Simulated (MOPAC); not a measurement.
## Energy and gradient calculation of CH₆AlFGeO

System: CH₆AlFGeO, SMILES [OH][GeH2][CH2][AlH][F].
Method: PM7, closed shell, dispersion built in (MOPAC 23.2.5).

The geometry: force field.

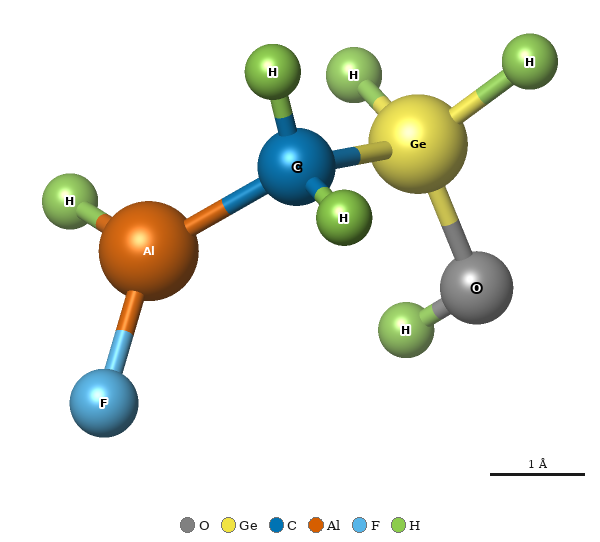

The structure (ball-and-stick view, seen at a tilt). Sticks mark near contacts.

## Key numbers

- outcome: converged
- total energy: −41.102246 hartree
- dispersion energy: −0.000626 hartree
- heat of formation: −99.60 kcal/mol
- basis functions: 31
- largest force: 8.422 eV/Å
- HOMO: −10.56 eV
- LUMO: −0.74 eV
- dipole moment: 5.13 D
- hardware: 1 thread of Arm Neoverse N1, 60 GiB of memory available, shared host
- peak memory: 0.073 GiB

MOPAC's energies along a path are heats of formation.

## The input (job.mop)
```
PM7 1SCF DISP GRADIENTS BONDS AUX(PRECISION=9) THREADS=1
CH6AlFGeO, PM7

O -1.145800 1 -0.431500 1 1.871500 1
Ge 0.361100 1 -0.793300 1 1.079200 1
C 0.814800 1 0.605500 1 -0.201300 1
Al -0.411800 1 0.669500 1 -1.669500 1
F -1.439400 1 2.149000 1 -1.978400 1
H -1.878500 1 -0.589200 1 1.176600 1
H 1.493800 1 -0.892000 1 2.168400 1
H 0.281600 1 -2.129900 1 0.333000 1
H 1.855000 1 0.404600 1 -0.565600 1
H 0.869700 1 1.585600 1 0.354800 1
H -0.735100 1 -0.635300 1 -2.548200 1
```

Launched with:
```bash
mopac job.mop
```

## What the program printed
```
MOPAC v23.2.5
PM7 CALCULATION RESULTS

 *  PM7        - The PM7 Hamiltonian to be used
 *  1SCF       - DO 1 SCF AND THEN STOP
 *  THREADS=1  - MULTI-THREADING NOT USED
 *  AUX        - OUTPUT AUXILIARY INFORMATION
 *  GRADIENTS  - ALL GRADIENTS TO BE PRINTED
 *  DISP       - PRINT DISPERSION AND HYDROGEN BOND ENERGIES
 *  BONDS      - FINAL BOND-ORDER MATRIX TO BE PRINTED
PM7 1SCF DISP GRADIENTS BONDS AUX(PRECISION=9) THREADS=1
 CH6AlFGeO, PM7

   ATOM   CHEMICAL          X               Y               Z
  NUMBER   SYMBOL      (ANGSTROMS)     (ANGSTROMS)     (ANGSTROMS)

     1       O         -1.14580000  *  -0.43150000  *   1.87150000  *
     2      Ge          0.36110000  *  -0.79330000  *   1.07920000  *
     3       C          0.81480000  *   0.60550000  *  -0.20130000  *
     4      Al         -0.41180000  *   0.66950000  *  -1.66950000  *
     5       F         -1.43940000  *   2.14900000  *  -1.97840000  *
     6       H         -1.87850000  *  -0.58920000  *   1.17660000  *
     7       H          1.49380000  *  -0.89200000  *   2.16840000  *
     8       H          0.28160000  *  -2.12990000  *   0.33300000  *
     9       H          1.85500000  *   0.40460000  *  -0.56560000  *
    10       H          0.86970000  *   1.58560000  *   0.35480000  *
    11       H         -0.73510000  *  -0.63530000  *  -2.54820000  *

          CARTESIAN COORDINATES

    NO.       ATOM           X           Y           Z

     1         O         -1.1458     -0.4315      1.8715
     2        Ge          0.3611     -0.7933      1.0792
     3         C          0.8148      0.6055     -0.2013
     4        Al         -0.4118      0.6695     -1.6695
     5         F         -1.4394      2.1490     -1.9784
     6         H         -1.8785     -0.5892      1.1766
     7         H          1.4938     -0.8920      2.1684
     8         H          0.2816     -2.1299      0.3330
     9         H          1.8550      0.4046     -0.5656
    10         H          0.8697      1.5856      0.3548
    11         H         -0.7351     -0.6353     -2.5482

           Empirical Formula: C H6 O Ge Al F  =    11 atoms

      MOLECULAR POINT GROUP   :   C1

      RHF CALCULATION, NO. OF DOUBLY OCCUPIED LEVELS = 15

 -------------------------------------------------------------------------------
 PM7 1SCF DISP GRADIENTS BONDS AUX(PRECISION=9) THREADS=1
 CH6AlFGeO, PM7

     1SCF WAS SPECIFIED, SO BFGS WAS NOT USED
     SCF FIELD WAS ACHIEVED

                              PM7 CALCULATION

          FINAL HEAT OF FORMATION =        -99.59908 KCAL/MOL =    -416.72256 KJ/MOL

          TOTAL ENERGY            =     -25792.04904 KCAL/MOL = ELECTRONIC ENERGY + CORE-CORE REPULSION
          ENERGY OF ATOMS         =      25692.84291 KCAL/MOL
                              SUM =        -99.20613 KCAL/MOL
          DISPERSION ENERGY       =         -0.39295 KCAL/MOL
                              SUM =        -99.59908 KCAL/MOL = FINAL HEAT OF FORMATION

          TOTAL ENERGY            =      -1118.44910 EV
          ELECTRONIC ENERGY       =      -2883.65157 EV
          CORE-CORE REPULSION     =       1765.20247 EV
          COSMO AREA              =        145.60 SQUARE ANGSTROMS
          COSMO VOLUME            =        142.28 CUBIC ANGSTROMS

          GRADIENT NORM           =        274.99380          =       82.91375 PER ATOM
          IONIZATION POTENTIAL    =         10.563464 EV
          HOMO LUMO ENERGIES (EV) =        -10.563 -0.744
          NO. OF FILLED LEVELS    =         15
          MOLECULAR WEIGHT        =        152.6277         POINT GROUP:  C1

          MOLECULAR DIMENSIONS (Angstroms)

            Atom       Atom       Distance
            H     7    F     5     5.92008
            H     9    H     6     4.23648
            H    11    H    10     3.55035

          SCF CALCULATIONS        =          1

          WALL-CLOCK TIME         =      0.023 SECONDS
          COMPUTATION TIME        =      0.022 SECONDS

          LARGEST ATOMIC GRADIENTS

          Atom     Label                     Cartesian Gradients           Cartesian Coordinates       |Gradient|
                                           X          Y          Z        X          Y          Z

             4      Al                 133.128   -102.786     97.139   -0.41180    0.66950   -1.66950    194.227
             3       C                 -87.817      3.417    -94.382    0.81480    0.60550   -0.20130    128.963
             5       F                 -68.497     99.858    -17.173   -1.43940    2.14900   -1.97840    122.305
             1       O                  18.322     14.439     42.874   -1.14580   -0.43150    1.87150     48.809
             6       H                 -17.364    -10.165    -38.566   -1.87850   -0.58920    1.17660     43.499
             2      Ge                 -19.063      8.944    -10.004    0.36110   -0.79330    1.07920     23.313
            10       H                  14.392      6.454     15.691    0.86970    1.58560    0.35480     22.248
             7       H                  17.333     -5.743     11.614    1.49380   -0.89200    2.16840     21.640
            11       H                  -6.570    -11.665    -10.323   -0.73510   -0.63530   -2.54820     16.906
             9       H                  11.704      0.660      7.343    1.85500    0.40460   -0.56560     13.832

       FINAL  POINT  AND  DERIVATIVES

   PARAMETER     ATOM    TYPE            VALUE        GRADIENT
      1          1  O    CARTESIAN X    -1.145800     18.322128  KCAL/ANGSTROM
      2          1  O    CARTESIAN Y    -0.431500     14.439192  KCAL/ANGSTROM
      3          1  O    CARTESIAN Z     1.871500     42.873592  KCAL/ANGSTROM
      4          2 Ge    CARTESIAN X     0.361100    -19.063353  KCAL/ANGSTROM
      5          2 Ge    CARTESIAN Y    -0.793300      8.943670  KCAL/ANGSTROM
      6          2 Ge    CARTESIAN Z     1.079200    -10.004427  KCAL/ANGSTROM
      7          3  C    CARTESIAN X     0.814800    -87.816668  KCAL/ANGSTROM
      8          3  C    CARTESIAN Y     0.605500      3.417372  KCAL/ANGSTROM
      9          3  C    CARTESIAN Z    -0.201300    -94.382021  KCAL/ANGSTROM
     10          4 Al    CARTESIAN X    -0.411800    133.128379  KCAL/ANGSTROM
     11          4 Al    CARTESIAN Y     0.669500   -102.786445  KCAL/ANGSTROM
     12          4 Al    CARTESIAN Z    -1.669500     97.139151  KCAL/ANGSTROM
     13          5  F    CARTESIAN X    -1.439400    -68.497161  KCAL/ANGSTROM
     14          5  F    CARTESIAN Y     2.149000     99.858300  KCAL/ANGSTROM
     15          5  F    CARTESIAN Z    -1.978400    -17.173043  KCAL/ANGSTROM
     16          6  H    CARTESIAN X    -1.878500    -17.364393  KCAL/ANGSTROM
     17          6  H    CARTESIAN Y    -0.589200    -10.165087  KCAL/ANGSTROM
     18          6  H    CARTESIAN Z     1.176600    -38.566107  KCAL/ANGSTROM
     19          7  H    CARTESIAN X     1.493800     17.333235  KCAL/ANGSTROM
     20          7  H    CARTESIAN Y    -0.892000     -5.742764  KCAL/ANGSTROM
     21          7  H    CARTESIAN Z     2.168400     11.614030  KCAL/ANGSTROM
     22          8  H    CARTESIAN X     0.281600      4.432025  KCAL/ANGSTROM
     23          8  H    CARTESIAN Y    -2.129900     -3.414016  KCAL/ANGSTROM
     24          8  H    CARTESIAN Z     0.333000     -4.211553  KCAL/ANGSTROM
     25          9  H    CARTESIAN X     1.855000     11.703943  KCAL/ANGSTROM
     26          9  H    CARTESIAN Y     0.404600      0.660036  KCAL/ANGSTROM
     27          9  H    CARTESIAN Z    -0.565600      7.342952  KCAL/ANGSTROM
     28         10  H    CARTESIAN X     0.869700     14.392307  KCAL/ANGSTROM
     29         10  H    CARTESIAN Y     1.585600      6.454313  KCAL/ANGSTROM
     30         10  H    CARTESIAN Z     0.354800     15.690619  KCAL/ANGSTROM
     31         11  H    CARTESIAN X    -0.735100     -6.570442  KCAL/ANGSTROM
     32         11  H    CARTESIAN Y    -0.635300    -11.664573  KCAL/ANGSTROM
     33         11  H    CARTESIAN Z    -2.548200    -10.323195  KCAL/ANGSTROM

   ATOM   CHEMICAL          X               Y               Z
  NUMBER   SYMBOL      (ANGSTROMS)     (ANGSTROMS)     (ANGSTROMS)

     1       O         -1.14580000  *  -0.43150000  *   1.87150000  *
     2      Ge          0.36110000  *  -0.79330000  *   1.07920000  *
     3       C          0.81480000  *   0.60550000  *  -0.20130000  *
     4      Al         -0.41180000  *   0.66950000  *  -1.66950000  *
     5       F         -1.43940000  *   2.14900000  *  -1.97840000  *
     6       H         -1.87850000  *  -0.58920000  *   1.17660000  *
     7       H          1.49380000  *  -0.89200000  *   2.16840000  *
     8       H          0.28160000  *  -2.12990000  *   0.33300000  *
     9       H          1.85500000  *   0.40460000  *  -0.56560000  *
    10       H          0.86970000  *   1.58560000  *   0.35480000  *
    11       H         -0.73510000  *  -0.63530000  *  -2.54820000  *

                             CARTESIAN COORDINATES

   1    O       -1.145800000    -0.431500000     1.871500000
   2   Ge        0.361100000    -0.793300000     1.079200000
   3    C        0.814800000     0.605500000    -0.201300000
   4   Al       -0.411800000     0.669500000    -1.669500000
   5    F       -1.439400000     2.149000000    -1.978400000
   6    H       -1.878500000    -0.589200000     1.176600000
   7    H        1.493800000    -0.892000000     2.168400000
   8    H        0.281600000    -2.129900000     0.333000000
   9    H        1.855000000     0.404600000    -0.565600000
  10    H        0.869700000     1.585600000     0.354800000
  11    H       -0.735100000    -0.635300000    -2.548200000

           Empirical Formula: C H6 O Ge Al F  =    11 atoms

      MOLECULAR POINT GROUP   :   C1

                  EIGENVALUES
 -38.02397 -27.34109 -24.77708 -18.00510 -16.19465 -15.25982 -14.67319 -14.25266
 -14.11509 -13.53644 -12.58957 -12.47798 -11.96833 -10.94626 -10.56346  -0.74364
  -0.27949   0.14504   1.01227   1.94448   2.31781   2.98356   4.08266   5.20236
   5.42463   6.40971  15.41261  15.99569  16.20095  18.74415  19.23474

              NET ATOMIC CHARGES AND DIPOLE CONTRIBUTIONS

  ATOM NO.   TYPE          CHARGE      No. of ELECS.   s-Pop       p-Pop       d-Pop
    1          O          -0.739537        6.7395     1.79409     4.94545
    2         Ge           0.247110        3.7529     1.03160     2.72129
    3          C          -0.704473        4.7045     1.05903     3.64545
    4         Al           0.729584        2.2704     0.30354     1.20058     0.76630
    5          F          -0.457670        7.4577     1.93442     5.52325
    6          H           0.350932        0.6491     0.64907
    7          H           0.173399        0.8266     0.82660
    8          H           0.115809        0.8842     0.88419
    9          H           0.211532        0.7885     0.78847
   10          H           0.234345        0.7657     0.76565
   11          H          -0.161029        1.1610     1.16103
 DIPOLE           X         Y         Z       TOTAL
 POINT-CHG.     5.129    -4.069    -0.417     6.561
 HYBRID        -0.505     1.877     0.122     1.947
 SUM            4.624    -2.193    -0.295     5.126

          ATOMIC ORBITAL ELECTRON POPULATIONS

     Atom    s        px        py        pz      x^2-y^2     xz        z^2       yz        xy
    1  O   1.79409   1.44033   1.92941   1.57571
    2 Ge   1.03160   0.77658   1.00723   0.93748
    3  C   1.05903   1.26145   1.13728   1.24672
    4 Al   0.30354   0.29114   0.52166   0.38778   0.15654   0.17340   0.10720   0.21627   0.11288
    5  F   1.93442   1.84808   1.77974   1.89544
    6  H   0.64907
    7  H   0.82660
    8  H   0.88419
    9  H   0.78847
   10  H   0.76565
   11  H   1.16103

          BONDING CONTRIBUTION OF EACH M.O.

  0.3112  1.0939  2.1595  1.8124  1.5936  1.2912  1.0791  0.8295  0.7573  1.4194
  1.2682  1.6246  1.1829  1.6704  1.1252 -1.3562 -0.7601 -1.6613 -1.8890 -0.9472
 -1.0726 -1.9248 -1.4075 -1.8211 -1.7656 -1.7753 -0.1607 -0.4502 -0.4488 -0.8076
 -0.9704

            (VALENCIES)   BOND ORDERS

     1  O     (1.788)     6  H 0.864     2 Ge 0.840     3  C 0.042     8  H 0.028

     2 Ge     (3.738)     7  H 0.946     8  H 0.945     3  C 0.866     1  O 0.840     4 Al 0.116     9  H 0.015

     3  C     (3.754)     4 Al 1.108     2 Ge 0.866    10  H 0.863     9  H 0.857     1  O 0.042

     4 Al     (3.281)     3  C 1.108    11  H 0.964     5  F 0.935     2 Ge 0.116     9  H 0.073    10  H 0.065

     5  F     (0.950)     4 Al 0.935

     6  H     (0.877)     1  O 0.864

     7  H     (0.970)     2 Ge 0.946

     8  H     (0.987)     2 Ge 0.945     1  O 0.028

     9  H     (0.955)     3  C 0.857     4 Al 0.073     2 Ge 0.015

    10  H     (0.945)     3  C 0.863     4 Al 0.065

    11  H     (0.974)     4 Al 0.964

 *                    *
 * JOB ENDED NORMALLY *
 *                    *

 TOTAL JOB TIME:             0.04 SECONDS

 == MOPAC DONE ==
```

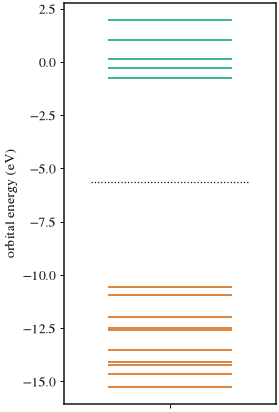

Orbital energies near the frontier; the dotted line parts filled from empty levels, and levels within 0.02 eV of each other stand side by side. Highest filled −10.56 eV, lowest empty −0.74 eV, 9.82 eV apart.
